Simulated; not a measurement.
**PbSe2: how the settings move a single-point run**

How sensitive is a single-point run of PbSe2 to its settings? A reference run comes first, then six runs with altered input. The cell is built on a prototype (CdCl2 type) and needn't be the phase found in nature.

Program: an electronic-structure code. Level of theory: reference: DFT, PBE, plane waves, PAW. These are calculated values, not measurements.

2 further runs of the same task are left out: 2 that didn't finish.

## Step 1: The system as given

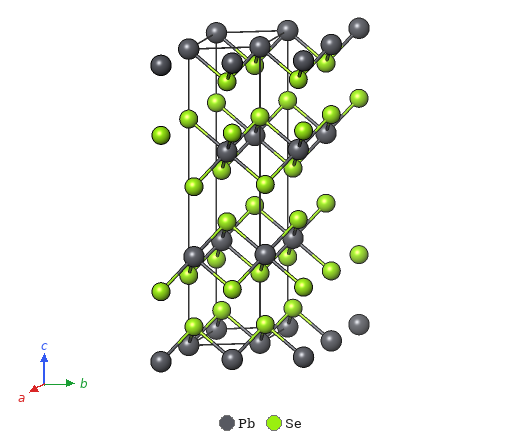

The starting structure, seen slightly off an axis (lead dark grey, selenium green). 2×2×1 cells are drawn. Atoms on the faces are drawn again on the opposite ones. The cell drawn here is the conventional one.

Coordinates:

```cif
data_structure
_symmetry_space_group_name_H-M 'R-3m:H'
_symmetry_Int_Tables_number 166
_cell_length_a 4.0301
_cell_length_b 4.0301
_cell_length_c 17.1412
_cell_angle_alpha 90.000
_cell_angle_beta 90.000
_cell_angle_gamma 120.000
_cell_volume 241.10
loop_
_atom_site_label
_atom_site_type_symbol
_atom_site_symmetry_multiplicity
_atom_site_Wyckoff_symbol
_atom_site_fract_x
_atom_site_fract_y
_atom_site_fract_z
_atom_site_occupancy
Pb1 Pb 3 a 0.00000 0.00000 0.00000 1
Se1 Se 6 c 0.33333 0.66667 0.90294 1
```

## Step 2: The reference run

input.yaml reads:

```yaml
crystal:
  lattice:
    - [2.0150468078, 1.1633878169, 5.7137171036]
    - [-2.0150468078, 1.1633878169, 5.7137171036]
    - [0.0, -2.3267756338, 5.7137171036]
  atoms:
    - { symbol: Pb, position: [0.0, 0.0, 0.0] }
    - { symbol: Se, position: [0.2362761235, 0.2362761235, 0.2362761235] }
    - { symbol: Se, position: [0.7637238765, 0.7637238765, 0.7637238765] }
kpoints:
  mp_grid: { grid: [6, 6, 6] }
hamiltonian:
  xc: pbe
scf:
  occupations: { method: fermi_dirac, width: 0.02 }
  n_extra_bands: 4
output:
  forces: true
  stress: true
  eigenvalues: true
```

The run is started by

```console
> dft run input.yaml --threads 4 --pin off --max-ram 3686MiB --backend cpu --events-out ev --progress --plain --runs-dir out
```

The log of the run, shortened:

```text
Warning: RAYON_NUM_THREADS=4 ignored (pool sized by the plan → 4); use --threads N
[...]
scf.n_extra_bands = 4 over 23 filled bands (N_el = 46.0): the run solves 27 bands
[...]
Pseudopotentials: kind: paw
Pseudopotential: Pb, paw, valence charge 14, recommended cutoff 420 eV (normal), Pb.paw
Pseudopotential: Se, paw, valence charge 16, recommended cutoff 420 eV (normal), Se.paw
Functional definition: PBE
[...]
Crystal: 3 atoms, lattice volume = 80.367 Å³
Basis set: ecut = 420 eV, 1585 PW (Γ), FFT grids on a1−a3, a2−a3, a3, exchange–correlation on 54×54×90 points (8 copies of the dense FFT grid, shifted against one another)
Bands: 27, of which v1, the nominal top of the filled ones, is band 23 counted from 1 (22 counted from 0)
Symmetry: 12 space group operations
Space group: R-3m (ITA 166), of the structure as read, at distance tolerance 4.3e-5 Å
k-points: 32 of 216
[...]
SCF iter   1: F=—  HF=-22844.669132 eV  |F-HF|=—  |Δ(HF+E_count)|=         —  Δρ=1.70e-3  dr2=3.31e-3  ethr=1.77e-3  ⟨swp⟩=6.6  Hψ=3634  notcnv=0
[...]
SCF iter   6: F=-22844.668297 eV  HF=-22844.668297 eV  |F-HF|=3.65e-9  |Δ(HF+E_count)|=   1.96e-8  Δρ=2.29e-6  dr2=4.96e-9  ethr=2.17e-10  ⟨swp⟩=5.5  Hψ=3672  notcnv=0
[...]
SCF converged after 6 iterations
Free energy (F): -22844.668297 eV
[...]
E sigma→0 (E₀):  -22844.666810 eV
Entropy (-TS):   -0.002975 eV (-0.992 meV/atom)
Fermi energy:    8.426752 eV
[...]
--- Forces (eV/Å), atoms counted from 1 ---
  atom   1  Pb    -0.00000000     0.00000000    -0.00000000
  atom   2  Se     0.00000000    -0.00000000    -0.30818005
  atom   3  Se     0.00000000     0.00000000     0.30818005
[...]
--- Stress (GPa, compression-positive) ---
        2.668239       0.000000      -0.000000
        0.000000       2.668239      -0.000000
       -0.000000      -0.000000       2.344049
  P = ⅓ Tr σ = 2.5602 GPa (25.602 kbar)
--- Band table (eV; the first three rows and the last of 32) ---
  k-point 0: bands = ["-38.7477", "-38.7473", "-38.7430", "-38.7430", "-38.7415", "-38.7415", "-38.7255", "-38.7255", "-38.7252", "-38.7252", "-8.1457", "-8.1457", "-8.1021", "-8.0696", "-8.0696", "-5.3847", "-3.4282", "1.1177", "7.5747", "7.5747", "7.7450", "7.7699", "7.7699", "8.1277", [...]
[...]
```

Run time: 0.84 s. Hardware: 4 threads of Arm Neoverse V2, shared host; peak memory 0.41 GiB.

## Step 3: Changed: dispersion d4

Changes to input.yaml since step 2:

```diff
@@ -13,2 +13,3 @@
   xc: pbe
+  dispersion: d4
 scf:
```

The run is started by

```console
> dft run input.yaml --threads 4 --pin off --max-ram 3686MiB --backend cpu --events-out ev --progress --plain --runs-dir out
```

The log of the run, shortened:

```text
Warning: RAYON_NUM_THREADS=4 ignored (pool sized by the plan → 4); use --threads N
[...]
scf.n_extra_bands = 4 over 23 filled bands (N_el = 46.0): the run solves 27 bands
[...]
Pseudopotentials: kind: paw
Pseudopotential: Pb, paw, valence charge 14, recommended cutoff 420 eV (normal), Pb.paw
Pseudopotential: Se, paw, valence charge 16, recommended cutoff 420 eV (normal), Se.paw
Functional definition: PBE
[...]
Crystal: 3 atoms, lattice volume = 80.367 Å³
Basis set: ecut = 420 eV, 1585 PW (Γ), FFT grids on a1−a3, a2−a3, a3, exchange–correlation on 54×54×90 points (8 copies of the dense FFT grid, shifted against one another)
Bands: 27, of which v1, the nominal top of the filled ones, is band 23 counted from 1 (22 counted from 0)
Symmetry: 12 space group operations
Space group: R-3m (ITA 166), of the structure as read, at distance tolerance 4.3e-5 Å
k-points: 32 of 216
[...]
SCF iter   1: F=—  HF=-22845.880316 eV  |F-HF|=—  |Δ(HF+E_count)|=         —  Δρ=1.70e-3  dr2=3.31e-3  ethr=1.77e-3  ⟨swp⟩=6.6  Hψ=3634  notcnv=0
[...]
SCF iter   6: F=-22845.879481 eV  HF=-22845.879481 eV  |F-HF|=3.66e-9  |Δ(HF+E_count)|=   1.96e-8  Δρ=2.29e-6  dr2=4.96e-9  ethr=2.17e-10  ⟨swp⟩=5.5  Hψ=3672  notcnv=0
[...]
SCF converged after 6 iterations
Free energy (F): -22845.879481 eV
[...]
E sigma→0 (E₀):  -22845.877993 eV
Entropy (-TS):   -0.002975 eV (-0.992 meV/atom)
Fermi energy:    8.426752 eV
[...]
--- Forces (eV/Å), atoms counted from 1 ---
  atom   1  Pb    -0.00000000     0.00000000    -0.00000000
  atom   2  Se    -0.00000000    -0.00000000    -0.31045602
  atom   3  Se    -0.00000000     0.00000000     0.31045602
[...]
--- Stress (GPa, compression-positive) ---
        0.290696       0.000000      -0.000000
        0.000000       0.290696      -0.000000
        0.000000      -0.000000      -0.010422
  P = ⅓ Tr σ = 0.1903 GPa (1.903 kbar)
--- Band table (eV; the first three rows and the last of 32) ---
[... band rows left out ...]
[...]
```

It took 0.86 s on 4 threads of Arm Neoverse V2, shared host; peak memory 0.41 GiB.

The energy moves by -403.7 meV/atom, nearly all of it the dispersion term itself (-403.7 meV/atom); that offset belongs to the model and is no gain or loss of stability; the pressure goes from 2.6 to 0.2 GPa.

## Step 4: Changed: pseudopotentials.kind nc

Changes to input.yaml since step 2:

```diff
@@ -13,2 +13,3 @@
   xc: pbe
+  pseudopotentials: { kind: nc }
 scf:
```

The run is started by

```console
> dft run input.yaml --threads 4 --pin off --max-ram 3686MiB --backend cpu --events-out ev --progress --plain --runs-dir out
```

The log of the run, shortened:

```text
Warning: RAYON_NUM_THREADS=4 ignored (pool sized by the plan → 4); use --threads N
[...]
scf.n_extra_bands = 4 over 23 filled bands (N_el = 46.0): the run solves 27 bands
[...]
Pseudopotentials: kind: nc
Pseudopotential: Pb, nc, valence charge 14, recommended cutoff 850 eV (normal), Pb.nc.paw
Pseudopotential: Se, nc, valence charge 16, recommended cutoff 1170.089609 eV (normal), Se.nc.paw
Functional definition: PBE
[...]
Crystal: 3 atoms, lattice volume = 80.367 Å³
Basis set: ecut = 1170.089609 eV, 7375 PW (Γ), FFT grids on a1−a3, a2−a3, a3, exchange–correlation on 90×90×144 points (8 copies of the dense FFT grid, shifted against one another)
Bands: 27, of which v1, the nominal top of the filled ones, is band 23 counted from 1 (22 counted from 0)
Symmetry: 12 space group operations
Space group: R-3m (ITA 166), of the structure as read, at distance tolerance 4.3e-5 Å
k-points: 32 of 216
[...]
SCF iter   1: F=—  HF=-8852.825330 eV  |F-HF|=—  |Δ(HF+E_count)|=         —  Δρ=1.85e-2  dr2=2.30e-1  ethr=3.10e-3  ⟨swp⟩=14.5  Hψ=6435  notcnv=0
[...]
SCF iter   6: F=-8852.794039 eV  HF=-8852.794039 eV  |F-HF|=1.03e-9  |Δ(HF+E_count)|=   1.96e-8  Δρ=2.96e-6  dr2=3.56e-9  ethr=2.17e-10  ⟨swp⟩=13.8  Hψ=6407  notcnv=0
[...]
SCF converged after 6 iterations
Free energy (F): -8852.794039 eV
[...]
E sigma→0 (E₀):  -8852.792516 eV
Entropy (-TS):   -0.003047 eV (-1.016 meV/atom)
Fermi energy:    8.935260 eV
[...]
--- Forces (eV/Å), atoms counted from 1 ---
  atom   1  Pb     0.00000000     0.00000000     0.00000000
  atom   2  Se    -0.00000000    -0.00000000    -0.32047350
  atom   3  Se     0.00000000     0.00000000     0.32047350
[...]
--- Stress (GPa, compression-positive) ---
        2.711927       0.000000      -0.000000
        0.000000       2.711927      -0.000000
        0.000000      -0.000000       2.334677
  P = ⅓ Tr σ = 2.5862 GPa (25.862 kbar)
--- Band table (eV; the first three rows and the last of 32) ---
[... band rows left out ...]
[...]
```

Run time: 3.8 s. Hardware: 4 threads of Arm Neoverse V2, shared host; peak memory 0.64 GiB.

After a change of potentials the difference of the totals has no physical meaning; pressure, gap, moments and forces, where computed, barely move. The two sets of potentials agree on what can be compared.

## Step 5: Changing settings: preconditioner kerker

Changes to input.yaml since step 2:

```diff
@@ -16,2 +16,3 @@
   n_extra_bands: 4
+  mixing: { preconditioner: kerker }
 output:
```

The run is started by

```console
> dft run input.yaml --threads 4 --pin off --max-ram 3686MiB --backend cpu --events-out ev --progress --plain --runs-dir out
```

The log of the run, shortened:

```text
Warning: RAYON_NUM_THREADS=4 ignored (pool sized by the plan → 4); use --threads N
[...]
scf.n_extra_bands = 4 over 23 filled bands (N_el = 46.0): the run solves 27 bands
[...]
Pseudopotentials: kind: paw
Pseudopotential: Pb, paw, valence charge 14, recommended cutoff 420 eV (normal), Pb.paw
Pseudopotential: Se, paw, valence charge 16, recommended cutoff 420 eV (normal), Se.paw
Functional definition: PBE
[...]
Crystal: 3 atoms, lattice volume = 80.367 Å³
Basis set: ecut = 420 eV, 1585 PW (Γ), FFT grids on a1−a3, a2−a3, a3, exchange–correlation on 54×54×90 points (8 copies of the dense FFT grid, shifted against one another)
Bands: 27, of which v1, the nominal top of the filled ones, is band 23 counted from 1 (22 counted from 0)
Symmetry: 12 space group operations
Space group: R-3m (ITA 166), of the structure as read, at distance tolerance 4.3e-5 Å
k-points: 32 of 216
[...]
SCF iter   1: F=—  HF=-22844.669132 eV  |F-HF|=—  |Δ(HF+E_count)|=         —  Δρ=1.70e-3  dr2=3.31e-3  ethr=1.77e-3  ⟨swp⟩=6.6  Hψ=3634  notcnv=0
[...]
SCF iter   8: F=-22844.668297 eV  HF=-22844.668297 eV  |F-HF|=2.47e-8  |Δ(HF+E_count)|=   1.22e-7  Δρ=3.98e-6  dr2=1.71e-8  ethr=2.17e-10  ⟨swp⟩=4.8  Hψ=2858  notcnv=0
[...]
SCF converged after 8 iterations
Free energy (F): -22844.668297 eV
[...]
E sigma→0 (E₀):  -22844.666810 eV
Entropy (-TS):   -0.002975 eV (-0.992 meV/atom)
Fermi energy:    8.426775 eV
[...]
--- Forces (eV/Å), atoms counted from 1 ---
  atom   1  Pb    -0.00000000    -0.00000000     0.00000000
  atom   2  Se    -0.00000000    -0.00000000    -0.30822414
  atom   3  Se    -0.00000000     0.00000000     0.30822414
[...]
--- Stress (GPa, compression-positive) ---
        2.668313       0.000000       0.000000
        0.000000       2.668313      -0.000000
       -0.000000      -0.000000       2.344079
  P = ⅓ Tr σ = 2.5602 GPa (25.602 kbar)
--- Band table (eV; the first three rows and the last of 32) ---
[... band rows left out ...]
[...]
```

Run time: 0.89 s. Hardware: 4 threads of Arm Neoverse V2, shared host; peak memory 0.4 GiB.

The changed mixing doesn't alter the result here (within 0.5 meV/atom). Cost: 8 SCF cycles against 6.

## Step 6: Variant: xc_grid 3

Changes to input.yaml since step 2:

```diff
@@ -20 +20,3 @@
   eigenvalues: true
+basis:
+  xc_grid: 3
```

The run is started by

```console
> dft run input.yaml --threads 4 --pin off --max-ram 3686MiB --backend cpu --events-out ev --progress --plain --runs-dir out
```

The log of the run, shortened:

```text
Warning: RAYON_NUM_THREADS=4 ignored (pool sized by the plan → 4); use --threads N
[...]
scf.n_extra_bands = 4 over 23 filled bands (N_el = 46.0): the run solves 27 bands
[...]
Pseudopotentials: kind: paw
Pseudopotential: Pb, paw, valence charge 14, recommended cutoff 420 eV (normal), Pb.paw
Pseudopotential: Se, paw, valence charge 16, recommended cutoff 420 eV (normal), Se.paw
Functional definition: PBE
[...]
Crystal: 3 atoms, lattice volume = 80.367 Å³
Basis set: ecut = 420 eV, 1585 PW (Γ), FFT grids on a1−a3, a2−a3, a3, exchange–correlation on 81×81×135 points (27 copies of the dense FFT grid, shifted against one another)
Bands: 27, of which v1, the nominal top of the filled ones, is band 23 counted from 1 (22 counted from 0)
Symmetry: 12 space group operations
Space group: R-3m (ITA 166), of the structure as read, at distance tolerance 4.3e-5 Å
k-points: 32 of 216
[...]
SCF iter   1: F=—  HF=-22844.669130 eV  |F-HF|=—  |Δ(HF+E_count)|=         —  Δρ=1.70e-3  dr2=3.31e-3  ethr=1.77e-3  ⟨swp⟩=6.6  Hψ=3634  notcnv=0
[...]
SCF iter   6: F=-22844.668298 eV  HF=-22844.668298 eV  |F-HF|=3.65e-9  |Δ(HF+E_count)|=   1.96e-8  Δρ=2.29e-6  dr2=4.97e-9  ethr=2.17e-10  ⟨swp⟩=5.5  Hψ=3672  notcnv=0
[...]
SCF converged after 6 iterations
Free energy (F): -22844.668298 eV
[...]
E sigma→0 (E₀):  -22844.666811 eV
Entropy (-TS):   -0.002975 eV (-0.992 meV/atom)
Fermi energy:    8.426752 eV
[...]
--- Forces (eV/Å), atoms counted from 1 ---
  atom   1  Pb    -0.00000000    -0.00000000     0.00000000
  atom   2  Se     0.00000000    -0.00000000    -0.30818025
  atom   3  Se     0.00000000     0.00000000     0.30818025
[...]
--- Stress (GPa, compression-positive) ---
        2.668239       0.000000      -0.000000
        0.000000       2.668239      -0.000000
        0.000000      -0.000000       2.344048
  P = ⅓ Tr σ = 2.5602 GPa (25.602 kbar)
--- Band table (eV; the first three rows and the last of 32) ---
[... band rows left out ...]
[...]
```

It took 0.89 s on 4 threads of Arm Neoverse V2, shared host; peak memory 0.43 GiB.

Changing the numerical grids hardly moves the energy: 0.0 meV/atom.

## Step 7: Changed: occupations.method methfessel_paxton, occupations.width 0.05

Changes to input.yaml since step 2:

```diff
@@ -14,3 +14,3 @@
 scf:
-  occupations: { method: fermi_dirac, width: 0.02 }
+  occupations: { method: methfessel_paxton, width: 0.05 }
   n_extra_bands: 4
```

The run is started by

```console
> dft run input.yaml --threads 4 --pin off --max-ram 3686MiB --backend cpu --events-out ev --progress --plain --runs-dir out
```

The log of the run, shortened:

```text
Warning: RAYON_NUM_THREADS=4 ignored (pool sized by the plan → 4); use --threads N
[...]
scf.n_extra_bands = 4 over 23 filled bands (N_el = 46.0): the run solves 27 bands
[...]
Pseudopotentials: kind: paw
Pseudopotential: Pb, paw, valence charge 14, recommended cutoff 420 eV (normal), Pb.paw
Pseudopotential: Se, paw, valence charge 16, recommended cutoff 420 eV (normal), Se.paw
Functional definition: PBE
[...]
Crystal: 3 atoms, lattice volume = 80.367 Å³
Basis set: ecut = 420 eV, 1585 PW (Γ), FFT grids on a1−a3, a2−a3, a3, exchange–correlation on 54×54×90 points (8 copies of the dense FFT grid, shifted against one another)
Bands: 27, of which v1, the nominal top of the filled ones, is band 23 counted from 1 (22 counted from 0)
Symmetry: 12 space group operations
Space group: R-3m (ITA 166), of the structure as read, at distance tolerance 4.3e-5 Å
k-points: 32 of 216
[...]
SCF converged after 6 iterations
Stability not checked: this state was not tested for a lower state beside it, because cold or Methfessel-Paxton smearing, or corrected tetrahedra, fill the levels in a way that the test cannot read (fill_not_monotonic; see scf.lower_state_search)
Free energy (F): -22844.666776 eV
[...]
E sigma→0 (E₀):  -22844.666830 eV
Entropy (-TS):   0.000218 eV (0.073 meV/atom)
Fermi energy:    8.428043 eV
[...]
--- Forces (eV/Å), atoms counted from 1 ---
  atom   1  Pb    -0.00000000     0.00000000    -0.00000000
  atom   2  Se     0.00000000    -0.00000000    -0.29190878
  atom   3  Se     0.00000000     0.00000000     0.29190878
[...]
--- Stress (GPa, compression-positive) ---
        2.667491       0.000000       0.000000
        0.000000       2.667491      -0.000000
       -0.000000      -0.000000       2.281071
  P = ⅓ Tr σ = 2.5387 GPa (25.387 kbar)
--- Band table (eV; the first three rows and the last of 32) ---
[... band rows left out ...]
[...]
```

It took 0.9 s on 4 threads of Arm Neoverse V2, shared host; peak memory 0.41 GiB.

Changing the smearing hardly moves the energy: 0.0 meV/atom.

## Step 8: Changed: occupations.method cold, occupations.width 0.001

Changes to input.yaml since step 2:

```diff
@@ -14,3 +14,3 @@
 scf:
-  occupations: { method: fermi_dirac, width: 0.02 }
+  occupations: { method: cold, width: 0.001 }
   n_extra_bands: 4
```

The run is started by

```console
> dft run input.yaml --threads 4 --pin off --max-ram 3686MiB --backend cpu --events-out ev --progress --plain --runs-dir out
```

The log of the run, shortened:

```text
Warning: RAYON_NUM_THREADS=4 ignored (pool sized by the plan → 4); use --threads N
[...]
scf.n_extra_bands = 4 over 23 filled bands (N_el = 46.0): the run solves 27 bands
[...]
Pseudopotentials: kind: paw
Pseudopotential: Pb, paw, valence charge 14, recommended cutoff 420 eV (normal), Pb.paw
Pseudopotential: Se, paw, valence charge 16, recommended cutoff 420 eV (normal), Se.paw
Functional definition: PBE
[...]
Crystal: 3 atoms, lattice volume = 80.367 Å³
Basis set: ecut = 420 eV, 1585 PW (Γ), FFT grids on a1−a3, a2−a3, a3, exchange–correlation on 54×54×90 points (8 copies of the dense FFT grid, shifted against one another)
Bands: 27, of which v1, the nominal top of the filled ones, is band 23 counted from 1 (22 counted from 0)
Symmetry: 12 space group operations
Space group: R-3m (ITA 166), of the structure as read, at distance tolerance 4.3e-5 Å
k-points: 32 of 216
[...]
SCF converged after 9 iterations
Stability not checked: this state was not tested for a lower state beside it, because cold or Methfessel-Paxton smearing, or corrected tetrahedra, fill the levels in a way that the test cannot read (fill_not_monotonic; see scf.lower_state_search)
Free energy (F): -22844.666886 eV
[...]
E sigma→0 (E₀):  -22844.666887 eV
Entropy (-TS):   0.000001 eV (0.000 meV/atom)
Fermi energy:    8.407917 eV
[...]
--- Forces (eV/Å), atoms counted from 1 ---
  atom   1  Pb    -0.00000000     0.00000000     0.00000000
  atom   2  Se     0.00000000    -0.00000000    -0.28788384
  atom   3  Se     0.00000000     0.00000000     0.28788384
[...]
--- Stress (GPa, compression-positive) ---
        2.664573       0.000000       0.000000
        0.000000       2.664573      -0.000000
        0.000000      -0.000000       2.270861
  P = ⅓ Tr σ = 2.5333 GPa (25.333 kbar)
--- Band table (eV; the first three rows and the last of 32) ---
[... band rows left out ...]
[...]
```

It took 1.1 s on 4 threads of Arm Neoverse V2, shared host; peak memory 0.41 GiB.

Changing the smearing moves the energy by 0.0 meV/atom (σ→0 values), and the largest force goes from 0.31 to 0.29 eV/Å. Cost: 9 SCF cycles against 6.

## Step 9: Side by side

```tsv
run	ending	energy change	pressure (GPa)	gap (eV)	force (eV/Å)	cycles	time
reference	converged	0	2.6	0.00	0.31	6	0.84 s
1: dispersion d4	converged	-403.7 meV/atom (offset of the dispersion model)	0.2	0.00	0.31	6	0.86 s
2: pseudopotentials.kind nc	converged	not comparable	2.6	0.00	0.32	6	3.8 s
3: preconditioner kerker	converged	0.0 meV/atom	2.6	0.00	0.31	8	0.89 s
4: xc_grid 3	converged	0.0 meV/atom	2.6	0.00	0.31	6	0.89 s
5: occupations.method methfessel_paxton, occupations.width 0.05	converged	0.0 meV/atom (σ→0)	2.5	0.00	0.29	6	0.9 s
6: occupations.method cold, occupations.width 0.001	converged	0.0 meV/atom (σ→0)	2.5	0.00	0.29	9	1.1 s
```

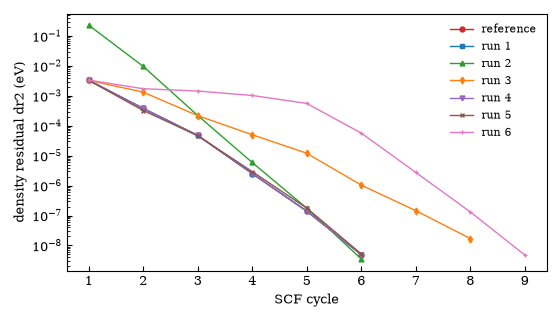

Residual by cycle in the longest SCF loop of each run; runs are numbered as in the table.

What this shows: Of the converged runs whose energies compare with the reference's, none moves it noticeably. The pressure spans 0.2 to 2.6 GPa over the reference and the converged variants. Semilocal functionals close small gaps, so the missing gap need not be the real solid's. Of the variants the dearest is «pseudopotentials.kind nc» (3.8 s), the cheapest «dispersion d4» (0.86 s), on a shared host.
